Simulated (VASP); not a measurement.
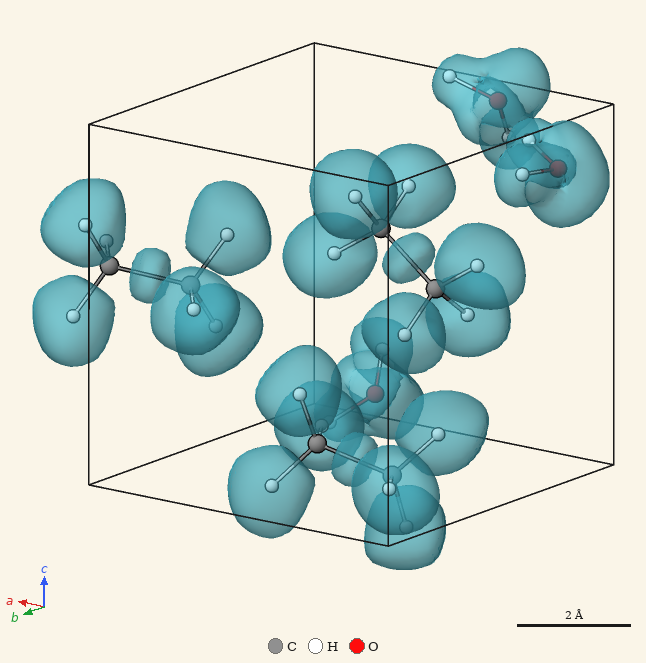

Figure 1: H$_{8}$C$_{2}$O (amorphous cell). Isosurface of the electron localisation function at 0.75 (cyan), seen at an oblique angle. Core shells and regions of very low density are left out. Sticks mark near contacts.

These are results of Kohn-Sham DFT of a periodic cell, PBEsol, VASP PAW PBE potentials, recommended (VASP 6.6.1), not measurements.

Q: What do the ELF domains correspond to?

A: The surface consists of three regions between bonded C–C atoms (shared pairs), 18 regions around hydrogen nuclei and three joined regions spread over several atoms (H, O), in which their bonds and any lone pairs are merged, counted in one cell of 33 atoms. Any copies at cell faces, edges or corners count once.

Values along the shortest contacts:
O–H (0.97 Å): the ELF climbs to about 1 towards the hydrogen, as it does in any bond to H; a covalent bond by its length. C–H (1.10 Å): the ELF climbs to about 1 towards the hydrogen (a covalent bond by its length).

Q: Metal or insulator at this level of theory?

A: It is gapped, with a Kohn–Sham gap of 5.6 eV at the Γ point, the only k-point used.

Timing: the PBEsol single point behind this (33 atoms in its input) took 29 s (wall time) on one MPI rank of Intel Xeon 6975P-C (Granite Rapids). Launch command: `mpirun -np 1 vasp_gam > vasp.out`. The host was shared, so the time is rough.
